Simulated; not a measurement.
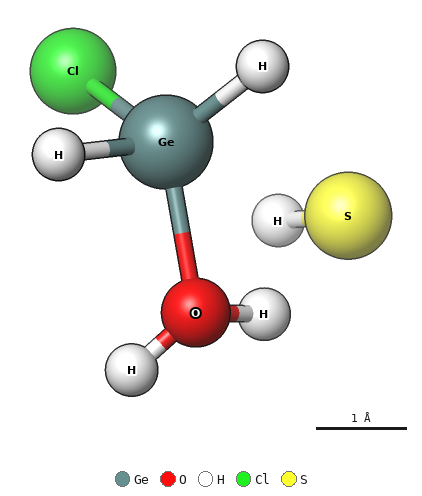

Fig. 1: The structure as given in the input (ball-and-stick view, seen at a tilt). Sticks mark near contacts. Bond lengths as drawn: Cl–Ge 2.17 Å, Ge–H 1.52 to 1.54 Å, Ge–O 1.93 Å, H–O 0.96 to 1.12 Å and H–S 1.34 Å.

## Run report: GeH$_{5}$SClO, molecular dynamics (part 1 of 4)

System: GeH$_{5}$SClO.
Method: RKS BHLYP/def2-SVP.

It belongs to a series of runs on one base structure; here: dynamics from the highest image of the converged band.

**Input file**
```yaml
crystal:
  periodic: [false, false, false]
  atoms:
    - { symbol: Ge, position_ang: [0.035955, -0.169022, -0.060002] }
    - { symbol: O, position_ang: [-0.047336, -0.229619, 1.870591] }
    - { symbol: H, position_ang: [-0.84213, 0.012546, 2.353798] }
    - { symbol: H, position_ang: [1.419196, 0.137373, -0.60122] }
    - { symbol: H, position_ang: [-0.816824, 1.112729, -0.075469] }
    - { symbol: Cl, position_ang: [-1.271658, -1.461379, -1.206246] }
    - { symbol: S, position_ang: [1.232758, -2.421317, 0.99129] }
    - { symbol: H, position_ang: [0.168629, -3.209301, 0.781187] }
    - { symbol: H, position_ang: [0.409209, -1.243909, 1.964172] }
basis:
  gaussian: { orbitals: def2-SVP }
hamiltonian:
  xc: { name: BHLYP }
md:
  timestep: 0.5
  n_steps: 200
  ensemble: nve
  temperature: 300.0
  initial_velocities: maxwell_boltzmann
  seed: 11468
```

Launched with:
```bash
dft run input.yaml --threads 2 --pin off --max-ram 3072MiB --backend cpu --events-out ev --progress --plain --runs-dir out
```

**The program's output**
```
Engine: dft, aarch64-unknown-linux-gnu
Functional definition: BHLYP
  parameter a = 0.5
  exchange = (1 - a)*b88_x + a*exact_x
  correlation = lyp_c
1095 factors; integrals over basis functions are off by at most 3.6e-4 eV
mean field evaluation 1: about -81984.6190 eV, gradient 3.8e1 eV
mean field evaluation 2: about -81984.3033 eV, gradient 4.2e1 eV
mean field evaluation 4: about -81987.2272 eV, gradient 1.4e0 eV
mean field evaluation 8: about -81987.2592 eV, gradient 2.5e-2 eV
mean field evaluation 16: about -81987.2592 eV, gradient 2.4e-5 eV
mean field -81987.25921210 eV, -3012.9762030846 hartree, gradient 2.4e-5 eV, S^2 0.000000; 0 other end points of the search recorded, 0 dependent functions left out
the calculation of the forces begins
reference -81987.25937496 eV, -3012.9762090694 hartree; 39, 39 occupied and 68, 68 virtual orbitals, 1095 factors
md step     0: t =     0.00 fs  T =   300.0 K  F+E_penalty+E_count = -81987.25921210 eV  E_kin = 0.271446 eV  conserved = -81986.98776611 eV  (26 SCF iters)
these checks for a lower state are left out or cut short: starts, cluster_reference, orbital_swaps, neighbouring_geometries, increment
1095 factors; integrals over basis functions are off by at most 3.5e-4 eV
mean field -81987.25305883 eV, -3012.9759769559 hartree, gradient 1.6e-5 eV, S^2 0.000000; 0 other end points of the search recorded, 0 dependent functions left out
the calculation of the forces begins
reference -81987.25322136 eV, -3012.9759829289 hartree; 39, 39 occupied and 68, 68 virtual orbitals, 1095 factors
md step     1: t =     0.50 fs  T =   293.3 K  F+E_penalty+E_count = -81987.25305883 eV  E_kin = 0.265381 eV  conserved = -81986.98767737 eV  (32 SCF iters)
[... from here on the SCF iterations and repeated set-up lines of each step are left out, up to the last step ...]
md step     2: t =     1.00 fs  T =   274.8 K  F+E_penalty+E_count = -81987.23602919 eV  E_kin = 0.248655 eV  conserved = -81986.98737451 eV  (32 SCF iters)
md step     3: t =     1.50 fs  T =   249.7 K  F+E_penalty+E_count = -81987.21292340 eV  E_kin = 0.225944 eV  conserved = -81986.98697987 eV  (33 SCF iters)
md step     4: t =     2.00 fs  T =   224.6 K  F+E_penalty+E_count = -81987.18990274 eV  E_kin = 0.203233 eV  conserved = -81986.98666957 eV  (33 SCF iters)
md step     5: t =     2.50 fs  T =   204.8 K  F+E_penalty+E_count = -81987.17182669 eV  E_kin = 0.185265 eV  conserved = -81986.98656127 eV  (33 SCF iters)
md step     6: t =     3.00 fs  T =   192.1 K  F+E_penalty+E_count = -81987.16047423 eV  E_kin = 0.173831 eV  conserved = -81986.98664333 eV  (33 SCF iters)
md step     7: t =     3.50 fs  T =   185.5 K  F+E_penalty+E_count = -81987.15467177 eV  E_kin = 0.167860 eV  conserved = -81986.98681145 eV  (33 SCF iters)
md step     8: t =     4.00 fs  T =   182.2 K  F+E_penalty+E_count = -81987.15184876 eV  E_kin = 0.164892 eV  conserved = -81986.98695705 eV  (33 SCF iters)
md step     9: t =     4.50 fs  T =   179.8 K  F+E_penalty+E_count = -81987.14970765 eV  E_kin = 0.162680 eV  conserved = -81986.98702812 eV  (32 SCF iters)
md step    10: t =     5.00 fs  T =   176.9 K  F+E_penalty+E_count = -81987.14707293 eV  E_kin = 0.160044 eV  conserved = -81986.98702939 eV  (33 SCF iters)
md step    11: t =     5.50 fs  T =   173.4 K  F+E_penalty+E_count = -81987.14385268 eV  E_kin = 0.156857 eV  conserved = -81986.98699595 eV  (33 SCF iters)
md step    12: t =     6.00 fs  T =   169.7 K  F+E_penalty+E_count = -81987.14051041 eV  E_kin = 0.153546 eV  conserved = -81986.98696489 eV  (32 SCF iters)
md step    13: t =     6.50 fs  T =   166.3 K  F+E_penalty+E_count = -81987.13746248 eV  E_kin = 0.150498 eV  conserved = -81986.98696432 eV  (32 SCF iters)
md step    14: t =     7.00 fs  T =   163.2 K  F+E_penalty+E_count = -81987.13463527 eV  E_kin = 0.147631 eV  conserved = -81986.98700383 eV  (32 SCF iters)
md step    15: t =     7.50 fs  T =   159.4 K  F+E_penalty+E_count = -81987.13133198 eV  E_kin = 0.144264 eV  conserved = -81986.98706823 eV  (33 SCF iters)
md step    16: t =     8.00 fs  T =   154.1 K  F+E_penalty+E_count = -81987.12650520 eV  E_kin = 0.139390 eV  conserved = -81986.98711496 eV  (27 SCF iters)
md step    17: t =     8.50 fs  T =   146.3 K  F+E_penalty+E_count = -81987.11944380 eV  E_kin = 0.132357 eV  conserved = -81986.98708655 eV  (32 SCF iters)
md step    18: t =     9.00 fs  T =   136.7 K  F+E_penalty+E_count = -81987.11065506 eV  E_kin = 0.123710 eV  conserved = -81986.98694476 eV  (32 SCF iters)
md step    19: t =     9.50 fs  T =   127.9 K  F+E_penalty+E_count = -81987.10241210 eV  E_kin = 0.115700 eV  conserved = -81986.98671242 eV  (33 SCF iters)
md step    20: t =    10.00 fs  T =   123.6 K  F+E_penalty+E_count = -81987.09833341 eV  E_kin = 0.111843 eV  conserved = -81986.98649088 eV  (33 SCF iters)
md step    21: t =    10.50 fs  T =   127.5 K  F+E_penalty+E_count = -81987.10181010 eV  E_kin = 0.115402 eV  conserved = -81986.98640856 eV  (32 SCF iters)
md step    22: t =    11.00 fs  T =   141.0 K  F+E_penalty+E_count = -81987.11408054 eV  E_kin = 0.127556 eV  conserved = -81986.98652437 eV  (32 SCF iters)
md step    23: t =    11.50 fs  T =   162.0 K  F+E_penalty+E_count = -81987.13336873 eV  E_kin = 0.146596 eV  conserved = -81986.98677289 eV  (32 SCF iters)
md step    24: t =    12.00 fs  T =   186.6 K  F+E_penalty+E_count = -81987.15586902 eV  E_kin = 0.168858 eV  conserved = -81986.98701073 eV  (32 SCF iters)
md step    25: t =    12.50 fs  T =   210.9 K  F+E_penalty+E_count = -81987.17790420 eV  E_kin = 0.190786 eV  conserved = -81986.98711811 eV  (33 SCF iters)
md step    26: t =    13.00 fs  T =   232.9 K  F+E_penalty+E_count = -81987.19777479 eV  E_kin = 0.210711 eV  conserved = -81986.98706348 eV  (32 SCF iters)
md step    27: t =    13.50 fs  T =   253.5 K  F+E_penalty+E_count = -81987.21630514 eV  E_kin = 0.229406 eV  conserved = -81986.98689873 eV  (32 SCF iters)
md step    28: t =    14.00 fs  T =   275.6 K  F+E_penalty+E_count = -81987.23610364 eV  E_kin = 0.249388 eV  conserved = -81986.98671520 eV  (33 SCF iters)
md step    29: t =    14.50 fs  T =   302.3 K  F+E_penalty+E_count = -81987.26016647 eV  E_kin = 0.273563 eV  conserved = -81986.98660394 eV  (33 SCF iters)
md step    30: t =    15.00 fs  T =   335.8 K  F+E_penalty+E_count = -81987.29047236 eV  E_kin = 0.303844 eV  conserved = -81986.98662873 eV  (32 SCF iters)
md step    31: t =    15.50 fs  T =   376.0 K  F+E_penalty+E_count = -81987.32699138 eV  E_kin = 0.340172 eV  conserved = -81986.98681910 eV  (32 SCF iters)
md step    32: t =    16.00 fs  T =   420.1 K  F+E_penalty+E_count = -81987.36727495 eV  E_kin = 0.380106 eV  conserved = -81986.98716918 eV  (32 SCF iters)
md step    33: t =    16.50 fs  T =   463.1 K  F+E_penalty+E_count = -81987.40665378 eV  E_kin = 0.419016 eV  conserved = -81986.98763761 eV  (28 SCF iters)
md step    34: t =    17.00 fs  T =   498.3 K  F+E_penalty+E_count = -81987.43901106 eV  E_kin = 0.450863 eV  conserved = -81986.98814834 eV  (32 SCF iters)
md step    35: t =    17.50 fs  T =   518.9 K  F+E_penalty+E_count = -81987.45808433 eV  E_kin = 0.469499 eV  conserved = -81986.98858518 eV  (31 SCF iters)
md step    36: t =    18.00 fs  T =   520.0 K  F+E_penalty+E_count = -81987.45926887 eV  E_kin = 0.470471 eV  conserved = -81986.98879779 eV  (31 SCF iters)
md step    37: t =    18.50 fs  T =   500.9 K  F+E_penalty+E_count = -81987.44182525 eV  E_kin = 0.453213 eV  conserved = -81986.98861177 eV  (31 SCF iters)
md step    38: t =    19.00 fs  T =   467.9 K  F+E_penalty+E_count = -81987.41123125 eV  E_kin = 0.423337 eV  conserved = -81986.98789402 eV  (31 SCF iters)
md step    39: t =    19.50 fs  T =   435.4 K  F+E_penalty+E_count = -81987.38063982 eV  E_kin = 0.393916 eV  conserved = -81986.98672400 eV  (31 SCF iters)
md step    40: t =    20.00 fs  T =   423.8 K  F+E_penalty+E_count = -81987.36906720 eV  E_kin = 0.383498 eV  conserved = -81986.98556929 eV  (31 SCF iters)
md step    41: t =    20.50 fs  T =   452.0 K  F+E_penalty+E_count = -81987.39414922 eV  E_kin = 0.408992 eV  conserved = -81986.98515756 eV  (31 SCF iters)
md step    42: t =    21.00 fs  T =   525.9 K  F+E_penalty+E_count = -81987.46173377 eV  E_kin = 0.475829 eV  conserved = -81986.98590466 eV  (31 SCF iters)
md step    43: t =    21.50 fs  T =   633.0 K  F+E_penalty+E_count = -81987.56024368 eV  E_kin = 0.572777 eV  conserved = -81986.98746659 eV  (31 SCF iters)
md step    44: t =    22.00 fs  T =   747.9 K  F+E_penalty+E_count = -81987.66575745 eV  E_kin = 0.676745 eV  conserved = -81986.98901275 eV  (31 SCF iters)
md step    45: t =    22.50 fs  T =   844.5 K  F+E_penalty+E_count = -81987.75404098 eV  E_kin = 0.764142 eV  conserved = -81986.98989933 eV  (31 SCF iters)
md step    46: t =    23.00 fs  T =   906.5 K  F+E_penalty+E_count = -81987.81024275 eV  E_kin = 0.820245 eV  conserved = -81986.98999816 eV  (31 SCF iters)
md step    47: t =    23.50 fs  T =   930.3 K  F+E_penalty+E_count = -81987.83130612 eV  E_kin = 0.841761 eV  conserved = -81986.98954498 eV  (31 SCF iters)
md step    48: t =    24.00 fs  T =   921.8 K  F+E_penalty+E_count = -81987.82287781 eV  E_kin = 0.834027 eV  conserved = -81986.98885051 eV  (31 SCF iters)
md step    49: t =    24.50 fs  T =   891.5 K  F+E_penalty+E_count = -81987.79479697 eV  E_kin = 0.806667 eV  conserved = -81986.98812979 eV  (32 SCF iters)
md step    50: t =    25.00 fs  T =   851.4 K  F+E_penalty+E_count = -81987.75779804 eV  E_kin = 0.770326 eV  conserved = -81986.98747225 eV  (32 SCF iters)
md step    51: t =    25.50 fs  T =   812.5 K  F+E_penalty+E_count = -81987.72201335 eV  E_kin = 0.735125 eV  conserved = -81986.98688825 eV  (26 SCF iters)
md step    52: t =    26.00 fs  T =   785.0 K  F+E_penalty+E_count = -81987.69664027 eV  E_kin = 0.710258 eV  conserved = -81986.98638193 eV  (32 SCF iters)
md step    53: t =    26.50 fs  T =   777.7 K  F+E_penalty+E_count = -81987.68969570 eV  E_kin = 0.703684 eV  conserved = -81986.98601215 eV  (32 SCF iters)
md step    54: t =    27.00 fs  T =   796.9 K  F+E_penalty+E_count = -81987.70698352 eV  E_kin = 0.721086 eV  conserved = -81986.98589723 eV  (32 SCF iters)
md step    55: t =    27.50 fs  T =   844.5 K  F+E_penalty+E_count = -81987.75025924 eV  E_kin = 0.764116 eV  conserved = -81986.98614351 eV  (32 SCF iters)
md step    56: t =    28.00 fs  T =   916.1 K  F+E_penalty+E_count = -81987.81565431 eV  E_kin = 0.828900 eV  conserved = -81986.98675445 eV  (32 SCF iters)
md step    57: t =    28.50 fs  T =  1001.4 K  F+E_penalty+E_count = -81987.89366825 eV  E_kin = 0.906052 eV  conserved = -81986.98761627 eV  (31 SCF iters)
md step    58: t =    29.00 fs  T =  1085.7 K  F+E_penalty+E_count = -81987.97096762 eV  E_kin = 0.982403 eV  conserved = -81986.98856431 eV  (31 SCF iters)
md step    59: t =    29.50 fs  T =  1153.3 K  F+E_penalty+E_count = -81988.03300533 eV  E_kin = 1.043549 eV  conserved = -81986.98945627 eV  (31 SCF iters)
md step    60: t =    30.00 fs  T =  1189.5 K  F+E_penalty+E_count = -81988.06645705 eV  E_kin = 1.076289 eV  conserved = -81986.99016825 eV  (31 SCF iters)
md step    61: t =    30.50 fs  T =  1183.8 K  F+E_penalty+E_count = -81988.06155105 eV  E_kin = 1.071090 eV  conserved = -81986.99046113 eV  (31 SCF iters)
md step    62: t =    31.00 fs  T =  1133.3 K  F+E_penalty+E_count = -81988.01544684 eV  E_kin = 1.025394 eV  conserved = -81986.99005259 eV  (31 SCF iters)
md step    63: t =    31.50 fs  T =  1047.4 K  F+E_penalty+E_count = -81987.93639809 eV  E_kin = 0.947669 eV  conserved = -81986.98872900 eV  (31 SCF iters)
md step    64: t =    32.00 fs  T =   950.0 K  F+E_penalty+E_count = -81987.84625958 eV  E_kin = 0.859535 eV  conserved = -81986.98672452 eV  (31 SCF iters)
md step    65: t =    32.50 fs  T =   874.5 K  F+E_penalty+E_count = -81987.77618512 eV  E_kin = 0.791253 eV  conserved = -81986.98493239 eV  (31 SCF iters)
md step    66: t =    33.00 fs  T =   849.6 K  F+E_penalty+E_count = -81987.75315531 eV  E_kin = 0.768705 eV  conserved = -81986.98444985 eV  (31 SCF iters)
md step    67: t =    33.50 fs  T =   882.7 K  F+E_penalty+E_count = -81987.78427410 eV  E_kin = 0.798656 eV  conserved = -81986.98561783 eV  (31 SCF iters)
md step    68: t =    34.00 fs  T =   955.3 K  F+E_penalty+E_count = -81987.85206199 eV  E_kin = 0.864417 eV  conserved = -81986.98764492 eV  (27 SCF iters)
md step    69: t =    34.50 fs  T =  1034.9 K  F+E_penalty+E_count = -81987.92574367 eV  E_kin = 0.936404 eV  conserved = -81986.98934004 eV  (31 SCF iters)
md step    70: t =    35.00 fs  T =  1092.5 K  F+E_penalty+E_count = -81987.97853723 eV  E_kin = 0.988484 eV  conserved = -81986.99005302 eV  (31 SCF iters)
md step    71: t =    35.50 fs  T =  1113.9 K  F+E_penalty+E_count = -81987.99773854 eV  E_kin = 1.007860 eV  conserved = -81986.98987871 eV  (31 SCF iters)
md step    72: t =    36.00 fs  T =  1099.5 K  F+E_penalty+E_count = -81987.98409404 eV  E_kin = 0.994838 eV  conserved = -81986.98925642 eV  (31 SCF iters)
md step    73: t =    36.50 fs  T =  1057.9 K  F+E_penalty+E_count = -81987.94574552 eV  E_kin = 0.957200 eV  conserved = -81986.98854506 eV  (31 SCF iters)
md step    74: t =    37.00 fs  T =  1000.2 K  F+E_penalty+E_count = -81987.89289726 eV  E_kin = 0.905014 eV  conserved = -81986.98788278 eV  (30 SCF iters)
md step    75: t =    37.50 fs  T =   937.5 K  F+E_penalty+E_count = -81987.83551191 eV  E_kin = 0.848237 eV  conserved = -81986.98727524 eV  (31 SCF iters)
md step    76: t =    38.00 fs  T =   880.0 K  F+E_penalty+E_count = -81987.78297766 eV  E_kin = 0.796256 eV  conserved = -81986.98672156 eV  (31 SCF iters)
md step    77: t =    38.50 fs  T =   837.4 K  F+E_penalty+E_count = -81987.74396868 eV  E_kin = 0.757705 eV  conserved = -81986.98626407 eV  (31 SCF iters)
md step    78: t =    39.00 fs  T =   817.6 K  F+E_penalty+E_count = -81987.72571185 eV  E_kin = 0.739742 eV  conserved = -81986.98597017 eV  (31 SCF iters)
md step    79: t =    39.50 fs  T =   825.5 K  F+E_penalty+E_count = -81987.73286860 eV  E_kin = 0.746966 eV  conserved = -81986.98590221 eV  (31 SCF iters)
md step    80: t =    40.00 fs  T =   862.5 K  F+E_penalty+E_count = -81987.76650592 eV  E_kin = 0.780407 eV  conserved = -81986.98609931 eV  (31 SCF iters)
md step    81: t =    40.50 fs  T =   924.9 K  F+E_penalty+E_count = -81987.82345182 eV  E_kin = 0.836876 eV  conserved = -81986.98657551 eV  (30 SCF iters)
md step    82: t =    41.00 fs  T =  1004.4 K  F+E_penalty+E_count = -81987.89611869 eV  E_kin = 0.908803 eV  conserved = -81986.98731548 eV  (31 SCF iters)
md step    83: t =    41.50 fs  T =  1088.2 K  F+E_penalty+E_count = -81987.97288327 eV  E_kin = 0.984625 eV  conserved = -81986.98825871 eV  (31 SCF iters)
md step    84: t =    42.00 fs  T =  1160.4 K  F+E_penalty+E_count = -81988.03926239 eV  E_kin = 1.049993 eV  conserved = -81986.98926899 eV  (30 SCF iters)
md step    85: t =    42.50 fs  T =  1204.8 K  F+E_penalty+E_count = -81988.08027267 eV  E_kin = 1.090163 eV  conserved = -81986.99010938 eV  (29 SCF iters)
md step    86: t =    43.00 fs  T =  1208.9 K  F+E_penalty+E_count = -81988.08426925 eV  E_kin = 1.093823 eV  conserved = -81986.99044672 eV  (26 SCF iters)
md step    87: t =    43.50 fs  T =  1169.4 K  F+E_penalty+E_count = -81988.04803019 eV  E_kin = 1.058093 eV  conserved = -81986.98993712 eV  (30 SCF iters)
md step    88: t =    44.00 fs  T =  1097.6 K  F+E_penalty+E_count = -81987.98155370 eV  E_kin = 0.993086 eV  conserved = -81986.98846814 eV  (29 SCF iters)
md step    89: t =    44.50 fs  T =  1019.5 K  F+E_penalty+E_count = -81987.90896745 eV  E_kin = 0.922488 eV  conserved = -81986.98647926 eV  (30 SCF iters)
md step    90: t =    45.00 fs  T =   968.4 K  F+E_penalty+E_count = -81987.86120407 eV  E_kin = 0.876207 eV  conserved = -81986.98499697 eV  (30 SCF iters)
md step    91: t =    45.50 fs  T =   967.8 K  F+E_penalty+E_count = -81987.86064716 eV  E_kin = 0.875651 eV  conserved = -81986.98499635 eV  (29 SCF iters)
md step    92: t =    46.00 fs  T =  1017.7 K  F+E_penalty+E_count = -81987.90728871 eV  E_kin = 0.920815 eV  conserved = -81986.98647397 eV  (30 SCF iters)
md step    93: t =    46.50 fs  T =  1094.6 K  F+E_penalty+E_count = -81987.97886123 eV  E_kin = 0.990445 eV  conserved = -81986.98841613 eV  (29 SCF iters)
md step    94: t =    47.00 fs  T =  1166.7 K  F+E_penalty+E_count = -81988.04535974 eV  E_kin = 1.055630 eV  conserved = -81986.98972988 eV  (30 SCF iters)
md step    95: t =    47.50 fs  T =  1210.4 K  F+E_penalty+E_count = -81988.08518524 eV  E_kin = 1.095173 eV  conserved = -81986.99001223 eV  (29 SCF iters)
md step    96: t =    48.00 fs  T =  1218.3 K  F+E_penalty+E_count = -81988.09183725 eV  E_kin = 1.102325 eV  conserved = -81986.98951178 eV  (31 SCF iters)
md step    97: t =    48.50 fs  T =  1196.1 K  F+E_penalty+E_count = -81988.07098669 eV  E_kin = 1.082274 eV  conserved = -81986.98871234 eV  (31 SCF iters)
md step    98: t =    49.00 fs  T =  1155.8 K  F+E_penalty+E_count = -81988.03373466 eV  E_kin = 1.045790 eV  conserved = -81986.98794419 eV  (31 SCF iters)
md step    99: t =    49.50 fs  T =  1109.4 K  F+E_penalty+E_count = -81987.99116976 eV  E_kin = 1.003782 eV  conserved = -81986.98738818 eV  (31 SCF iters)
md step   100: t =    50.00 fs  T =  1066.0 K  F+E_penalty+E_count = -81987.95160045 eV  E_kin = 0.964555 eV  conserved = -81986.98704513 eV  (31 SCF iters)
md step   101: t =    50.50 fs  T =  1031.8 K  F+E_penalty+E_count = -81987.92037620 eV  E_kin = 0.933552 eV  conserved = -81986.98682395 eV  (30 SCF iters)
md step   102: t =    51.00 fs  T =  1010.7 K  F+E_penalty+E_count = -81987.90109735 eV  E_kin = 0.914463 eV  conserved = -81986.98663435 eV  (31 SCF iters)
md step   103: t =    51.50 fs  T =  1006.1 K  F+E_penalty+E_count = -81987.89683538 eV  E_kin = 0.910368 eV  conserved = -81986.98646759 eV  (31 SCF iters)
md step   104: t =    52.00 fs  T =  1020.9 K  F+E_penalty+E_count = -81987.91014484 eV  E_kin = 0.923723 eV  conserved = -81986.98642211 eV  (25 SCF iters)
md step   105: t =    52.50 fs  T =  1055.4 K  F+E_penalty+E_count = -81987.94155057 eV  E_kin = 0.954918 eV  conserved = -81986.98663232 eV  (31 SCF iters)
md step   106: t =    53.00 fs  T =  1105.7 K  F+E_penalty+E_count = -81987.98758611 eV  E_kin = 1.000433 eV  conserved = -81986.98715286 eV  (31 SCF iters)
md step   107: t =    53.50 fs  T =  1162.8 K  F+E_penalty+E_count = -81988.04006617 eV  E_kin = 1.052157 eV  conserved = -81986.98790905 eV  (31 SCF iters)
md step   108: t =    54.00 fs  T =  1214.1 K  F+E_penalty+E_count = -81988.08732038 eV  E_kin = 1.098572 eV  conserved = -81986.98874845 eV  (31 SCF iters)
```

Timing: the BHLYP/def2-SVP dynamics run behind this (9 atoms in its input) needed 9.3 min on 2 threads of Arm Neoverse V2, with a peak memory of 0.26 GiB. The host was shared with other jobs. The program was a development build.
